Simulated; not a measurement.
# A series of single points on HfO2

System: HfO2 (slab, 6 atoms in the cell).
Method: DFT PBE+D3(BJ), scalar-relativistic, plane waves, PAW, PAW set soft_1, no spin polarisation.

The 6 runs differ only in the geometry, by a shift of atoms along one path in a fixed cell. The shift s is measured from run 4: O6 moves along the Cartesian direction (0.00, 0.00, 1.00), and Hf4 and O5 with it in fixed proportion.

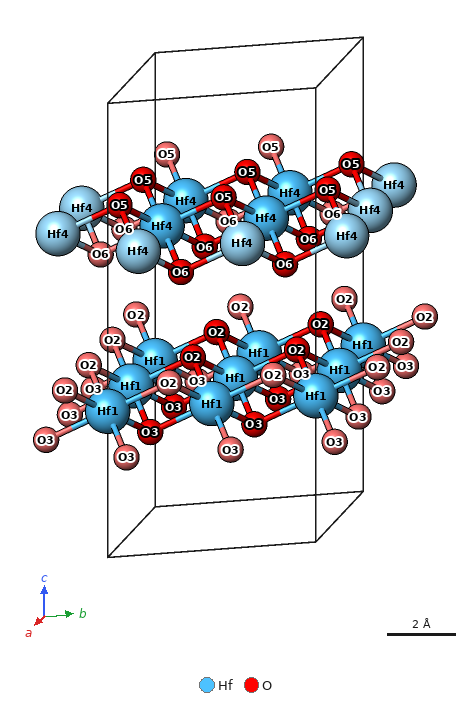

Figure 1. The structure of run 4 (ball-and-stick view of the 2 × 2 repeat of the cell, with the vacuum cut short, seen slightly off an axis; neighbours outside the cell are drawn fainter; atoms are numbered from 1 in the order of the input).

**Input of run 4**
```yaml
crystal:
  lattice:
    - [3.2429183338, 0.0, 0.0]
    - [-1.6214591669, 2.8084496594, 0.0]
    - [0.0, 0.0, 21.3941624832]
  atoms:
    - { symbol: Hf, position: [0.0, 0.0, 0.2558427153] }
    - { symbol: O, position: [0.3333333333, 0.6666666667, 0.3013476805] }
    - { symbol: O, position: [0.6666666667, 0.3333333333, 0.21033775] }
    - { symbol: Hf, position: [0.1666666667, 0.3333333333, 0.4870778125] }
    - { symbol: O, position: [0.5, 1.0, 0.5325827778] }
    - { symbol: O, position: [0.8333333333, 0.6666666667, 0.4415728472] }
basis:
  ecutwfc: 420
kpoints:
  mp_grid: { grid: [9, 9, 1] }
hamiltonian:
  xc: pbe
  pseudopotentials: { kind: paw, paw: { folder: soft_1 } }
  dispersion: d3bj
scf:
  occupations: { method: gaussian, width: 0.05 }
output:
  forces: true
  eigenvalues: true
efield:
  axis: 3
  dipole_correction: true
  ramp_width: 0.04
```

Command:
```bash
dft run input.yaml --threads 1 --pin off --max-ram 3072MiB --backend cpu --events-out ev --progress --plain --runs-dir out
```

Run 5 differs from it as follows:
```diff
-    - { symbol: Hf, position: [0.1666666667, 0.3333333333, 0.4870778125] }
-    - { symbol: O, position: [0.5, 1.0, 0.5325827778] }
-    - { symbol: O, position: [0.8333333333, 0.6666666667, 0.4415728472] }
+    - { symbol: Hf, position: [0.1666666667, 0.3333333333, 0.5057745014] }
+    - { symbol: O, position: [0.5, 1.0, 0.5512794667] }
+    - { symbol: O, position: [0.8333333333, 0.6666666667, 0.4602695361] }
```

**Results, with one run withheld**

| run | shift s of O6 (Å) | free energy per atom, from the lowest run given (meV) | gap on the mesh (eV) | force along the path (eV/Å) |
| --- | --- | --- | --- | --- |
| 1 | −0.8000 | 14.22 | 4.22 | 0.443 |
| 2 | −0.5300 | 2.19 | 4.46 | 0.129 |
| 3 | −0.2800 | 0.00 | 4.60 | −0.007 |
| 4 | 0.0000 | 2.01 | 4.70 | −0.068 |
| 5 | 0.4000 | ? | ? | ? |
| 6 | 1.0000 | 15.07 | 4.84 | −0.066 |

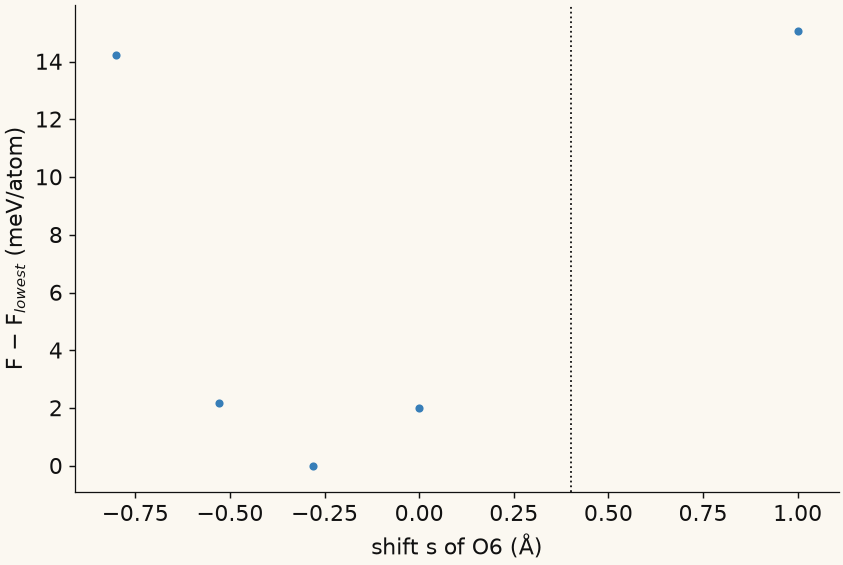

Figure 2. Free energy per atom of the runs given; the dotted line marks run 5.

What should run 5 give?

A cubic polynomial in the coordinate, fitted to the 5 runs given, misses them by at most 0.43 meV per atom. With x = s + 0.1220, it reads F = 0.46272 + 10.85 x + 29.224 x² − 24.327 x³ (meV per atom). At run 5 it gives 10.63 meV per atom, and the run itself gives 7.39. The slope of the fit gives a force −dF/ds of −0.129 eV/Å along the path (summed over the atoms that move), and the printed forces give −0.085 eV/Å. The fit has its minimum at s = −0.2775 Å. So low a polynomial doesn't follow these energies more closely. The gap on the mesh goes, without turning, from 4.22 eV in run 1 to 4.84 eV in run 6; run 5 has 4.78 eV. These are gaps of this functional on this mesh, which can miss the band edges; they aren't the measured gap.

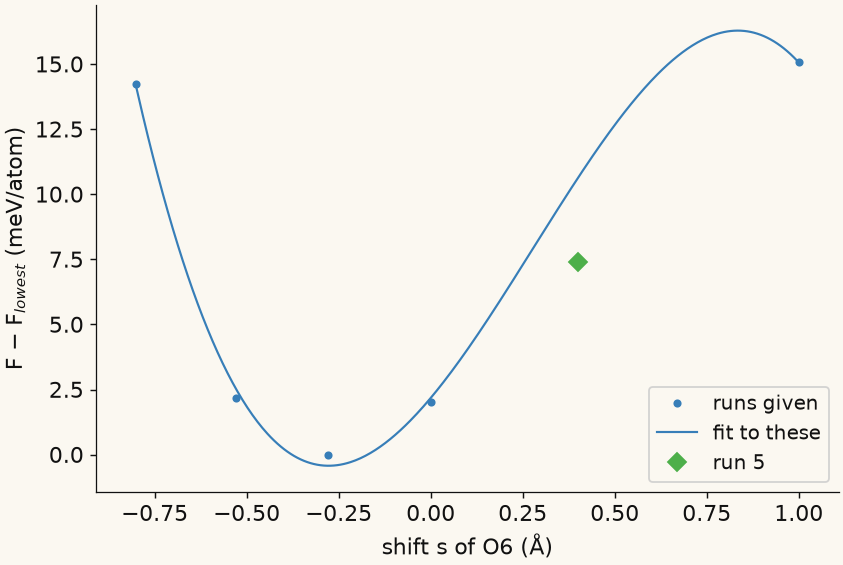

Figure 3. The fit and the withheld run.

**Output, shortened to warnings, some set-up lines, iterations and results (run 5)**
```
Basis set: ecut = 420 eV, 3875 PW (Γ), exchange–correlation on 48×48×288 points (8 copies of the dense FFT grid, shifted against one another)
Symmetry: 2 space group operations
k-points: 25 of 81 (time reversal used)
Initial density: superposition of atomic densities (neutral atoms: chi_scale 0, normalization atom)
[...]
SCF iter   1: F=—  HF=-33732.553208 eV  |F-HF|=—  |Δ(HF+E_count)|=         —  Δρ=1.19e-1  dr2=2.94e1  ethr=3.10e-3  p=-0.000 e·Å  D=-3.45e-6 V/Å  ΔV_dip=0.00 eV  …
SCF iter   2: F=—  HF=-33725.137703 eV  |F-HF|=—  |Δ(HF+E_count)|=    7.42e0  Δρ=5.49e-2  dr2=2.82e0  ethr=3.10e-3  p=-0.000 e·Å  D=-4.89e-6 V/Å  ΔV_dip=0.00 eV  …
SCF iter   3: F=—  HF=-33724.532120 eV  |F-HF|=—  |Δ(HF+E_count)|=   6.06e-1  Δρ=1.82e-2  dr2=4.93e-1  ethr=3.10e-3  p=0.000 e·Å  D=1.51e-5 V/Å  ΔV_dip=-0.00 eV  …
SCF iter   4: F=—  HF=-33724.509526 eV  |F-HF|=—  |Δ(HF+E_count)|=   2.26e-2  Δρ=6.38e-3  dr2=5.97e-2  ethr=6.49e-4  p=-0.000 e·Å  D=-5.62e-5 V/Å  ΔV_dip=0.00 eV  …
SCF iter   5: F=—  HF=-33724.467478 eV  |F-HF|=—  |Δ(HF+E_count)|=   4.20e-2  Δρ=1.78e-3  dr2=6.43e-3  ethr=7.85e-5  p=-0.000 e·Å  D=-4.54e-6 V/Å  ΔV_dip=0.00 eV  …
SCF iter   6: F=—  HF=-33724.466651 eV  |F-HF|=—  |Δ(HF+E_count)|=   8.27e-4  Δρ=8.06e-4  dr2=1.51e-3  ethr=8.46e-6  p=-0.000 e·Å  D=-2.31e-5 V/Å  ΔV_dip=0.00 eV  …
SCF iter   7: F=—  HF=-33724.466623 eV  |F-HF|=—  |Δ(HF+E_count)|=   2.87e-5  Δρ=4.65e-4  dr2=5.05e-4  ethr=1.99e-6  p=0.000 e·Å  D=3.42e-5 V/Å  ΔV_dip=-0.00 eV  …
SCF iter   8: F=—  HF=-33724.466543 eV  |F-HF|=—  |Δ(HF+E_count)|=   7.99e-5  Δρ=9.44e-5  dr2=1.27e-5  ethr=6.64e-7  p=0.000 e·Å  D=4.61e-6 V/Å  ΔV_dip=-0.00 eV  …
SCF iter   9: F=—  HF=-33724.466579 eV  |F-HF|=—  |Δ(HF+E_count)|=   3.66e-5  Δρ=3.10e-5  dr2=2.47e-6  ethr=1.67e-8  p=0.000 e·Å  D=4.10e-6 V/Å  ΔV_dip=-0.00 eV  …
SCF iter  10: F=-33724.466579 eV  HF=-33724.466579 eV  |F-HF|=3.78e-8  |Δ(HF+E_count)|=   4.87e-7  Δρ=5.26e-6  dr2=5.83e-8  ethr=1.00e-12  p=-0.000 e·Å  D=-1.00e-6 V/Å  …
SCF 1 converged in 10 iterations: F = -33724.466579 eV  dr2 = 5.83e-8
SCF converged after 10 iterations
Free energy (F): -33724.466579 eV
Harris-Foulkes:  -33724.466579 eV  (|F-HF|=3.78e-8)
Internal energy: -33724.466579 eV  (E = F + TS)
E sigma→0 (E₀):  -33724.466579 eV
Fermi energy:    1.814514 eV
Dipole field:    D = -0.000009 V/Å  (p = -0.000010 e·Å, saw-weighted, corrected)
Work function:   Φ+ = 5.4479 eV   Φ− = 5.4478 eV
Levels:          The Fermi level and band energies are counted from a zero that moves with the ramp; work functions are not
--- Per-component energies (eV) ---
  E_band       = -1083.384377
  E_kinetic    = 1481.927207
  E_local      = -82319.127511  (includes V_loc(G=0)·N_el)
  E_nonlocal   = 337.740777
  E_hartree    = 40295.188019
  E_xc         = -818.029280
  E_vxc        = -873.061453  (∫ρ·V_xc dr)
  E_paw        = -16051.186324  (= ΣΔE_a)
  E_vpaw       = -301.230677  (= ΣTr[D̂ρ^β])
  E_aug_tail   = 0.003006  (compensation charges beyond the density's cutoff)
  E_efield     = 0.000000  (sawtooth field / dipole correction)
  E_vefield    = 0.000000  (∫n·V_field dr)
  E_ewald      = 23349.796034
  E_disp       = -0.778508  (pairwise vdW)
  E_smearing   = -0.000000  (= −TS)
  E_closure    = -0.000000  (closes the sum)
  Σ components = -33724.466579   (vs F -33724.466579, Δ=0.00e0)
--- Forces (eV/Å), atoms counted from 1 ---
  atom   1  Hf     0.00000000    -0.00395868     0.06168930
  atom   2  O      0.00000000    -0.00449599     0.01876037
  atom   3  O      0.00000000    -0.00088502     0.00425090
  atom   4  Hf     0.00000000     0.00395845    -0.06169552
  atom   5  O      0.00000000     0.00088596    -0.00424282
  atom   6  O      0.00000000     0.00449522    -0.01875210
  max |Σ_I F_I| component: 1.01e-5 eV/Å
```

Notes: Spin–orbit coupling is left out, which matters for Hf.

Timing: 6 timed runs behind this (PBE+D3(BJ) single point; inputs of 6 atoms) needed 27 to 30 s of wall time each (median 27 s), on one thread of Arm Neoverse V2. The hosts were shared, and the program was a development build.
